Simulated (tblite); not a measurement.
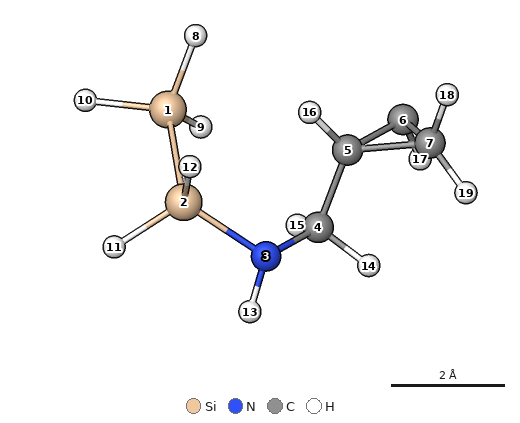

Starting structure of C$_{4}$H$_{12}$NSi$_{2}$ (multiplicity 2). Style: ball-and-stick. Shown at a tilt.

The calculation used GFN2-xTB geometry optimisation, gas phase (tblite).

```xyz
19

Si   -2.2970    0.8145    0.4588
Si   -1.6683   -1.3057    0.2520
N    -0.1068   -1.5314   -0.5488
C     0.6568   -0.3409   -0.7713
C     1.0085    0.3407    0.5520
C     1.8227    1.5894    0.3222
C     2.4621    0.3832    0.9662
H    -1.9598    1.3907    1.7912
H    -1.7785    1.6554   -0.6195
H    -3.7801    0.8275    0.3801
H    -2.7721   -2.0345   -0.3875
H    -1.5447   -1.8519    1.6287
H    -0.2681   -2.0464   -1.4513
H     1.6412   -0.6598   -1.2135
H     0.2027    0.3840   -1.4614
H     0.2916    0.2794    1.3759
H     2.1584    1.7714   -0.7262
H     2.6936    0.5218    2.0545
H     3.2280   -0.1782    0.4208
```

Predict the outcome.

Answer. H9 moves most after the best rigid fit: 1.50 Å. Largest moves by element: H 1.50 Å, C 1.02 Å, Si 0.88 Å, N 0.62 Å. Some distances before and after: Si1–Si2 2.221 → 2.304 Å, C5–C6 1.508 → 1.457 Å, C6–H17 1.116 → 1.069 Å, N3–H13 1.052 → 1.010 Å. Among the angles between lasting bonds that change: C7–C6–H17 113.8° → 130.0°, C5–C6–H17 116.1° → 130.6°, N3–Si2–H11 113.8° → 101.5°. Among other motions, torsion angles change about C4–C5 by about 40°. Over 161 geometry steps the energy falls by 0.854 eV.

Final geometry:

```xyz
19

Si   -3.0545    0.6215    0.0537
Si   -1.6198   -1.1370    0.4501
N    -0.2271   -0.9234   -0.5511
C     0.5154    0.3077   -0.6272
C     1.4045    0.5150    0.5945
C     2.7196    1.1334    0.4958
C     2.6780   -0.3069    0.7536
H    -2.7953    1.7762    0.9236
H    -3.0056    1.1449   -1.3159
H    -4.4460    0.2322    0.2995
H    -2.0824   -2.4653    0.0291
H    -1.2961   -1.2685    1.8887
H     0.3873   -1.7200   -0.6410
H     1.1329    0.3006   -1.5319
H    -0.1972    1.1339   -0.7037
H     0.8208    0.6638    1.4972
H     3.1746    1.6760   -0.3056
H     2.9107   -0.6747    1.7438
H     2.9706   -1.0002   -0.0302
```

The end point in the same view:

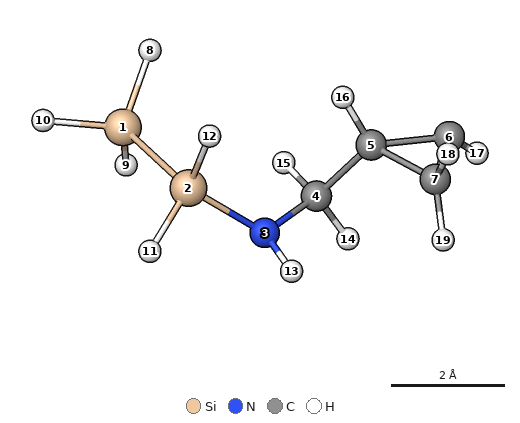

Run time: the GFN2-xTB geometry optimisation behind this (19 atoms in its input) took 1.1 s of wall time on one thread of Arm Neoverse V2, with a peak memory of 0.18 GiB. The host was shared with other jobs, which can slow a run.
